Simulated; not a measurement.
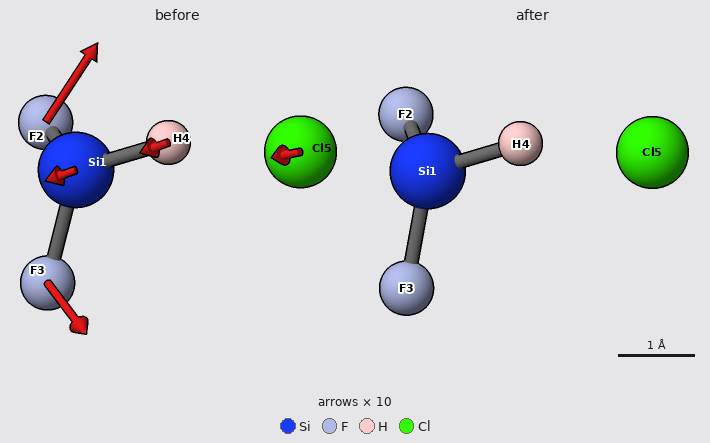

The structure of SiHClF2 before (left) and after (right) a constrained relaxation, at one scale. The red arrows give the displacements, 10 times their true length.

Style: ball-and-stick. Shown at a tilt.

The reaction that was planned forms Si1–H4, Si1–Cl5 and breaks H4–Cl5 (atoms numbered from 1 in input order).

The calculation used RKS PBE0-D4/def2-SVP. Settings: held fixed: the distance between atoms 1 (Si) and 4 (H), the distance between atoms 1 (Si) and 5 (Cl), the distance between atoms 4 (H) and 5 (Cl), counting from 1; force threshold 0.04 eV/Å; at most 150 steps.

Summarise the run.

Answer. Over 3 accepted moves (4 points after the start) the energy falls by 2.73 kcal/mol. The largest force component left free by the constraints goes from 0.76 to 0.0045 eV/Å. The line search rejected the trial step at point 2 of the run, counted from 0. F2 moves most after the best rigid fit: 0.13 Å. Largest moves by element: F 0.13 Å, Cl 0.05 Å, Si 0.05 Å, H 0.05 Å. Among the contacts that change: Si1–F2 1.592 → 1.602 Å. Bond angles that change, for instance: F2–Si1–F3 95.7° → 105.7°, F2–Si1–H4 124.3° → 118.3°, F3–Si1–H4 123.3° → 118.2°.

Cost: the PBE0-D4/def2-SVP run behind this (5 atoms in its input) took 7 s of wall time on 2 threads of Arm Neoverse V2. The command was `dft run in.yaml --threads 2 --pin off --events-out ev --progress --plain --max-ram 4352MiB`. The host was shared, and the program was a development build.
